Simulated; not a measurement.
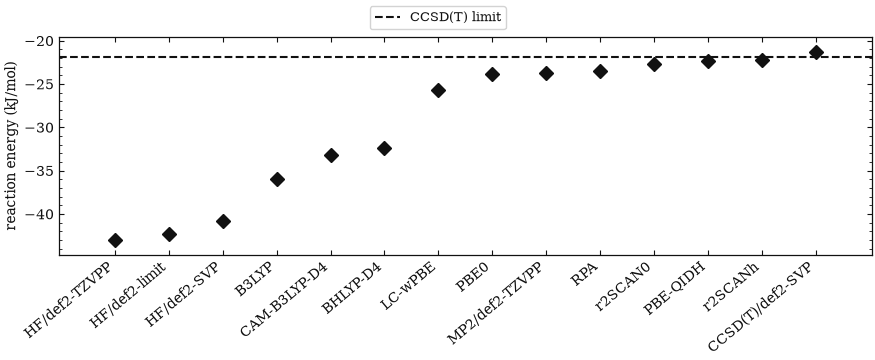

Electronic reaction energy of AlBNH₄Cl (B[NH][AlH][Cl]) + NH₃ (N) → AlNH₃Cl ([NH2][AlH][Cl]) + BNH₄ (BN) (SMILES in brackets) at several levels (functionals in def2-TZVPP unless a basis is named), isolated molecules at PBE0-D4 triple-zeta geometries, minima by their frequencies, no zero-point or thermal terms. The line is frozen-core CCSD(T) at the basis limit (MP2 extrapolated from triple and quadruple zeta, plus CCSD(T) less MP2 in a smaller set). RPA and PBE-QIDH hold a correlation term that converges slowly with the basis, so part of the distance to the limit is basis error. No dispersion term is added to B3LYP, LC-wPBE, PBE0, r2SCAN0, PBE-QIDH and r2SCANh. The distance of HF/def2-SVP, MP2/def2-TZVPP and CCSD(T)/def2-SVP to the limit includes basis error.

> Which level comes closest to the line (CCSD(T) limit), and which misses most?

Closest r2SCANh (−22.2 kJ/mol), against −21.9 kJ/mol; farthest HF/def2-TZVPP (−43.0 kJ/mol).

> What do zero-point energy and temperature add?

Zero-point change 2.6 kJ/mol; at 298.15 K and 1 bar the CCSD(T) limit plus thermal terms gives an enthalpy of reaction of −20.7 and a free energy of −24.8 kJ/mol (harmonic PBE0-D4 modes, ideal gas).

Known limits of this run: one conformer of each flexible molecule.
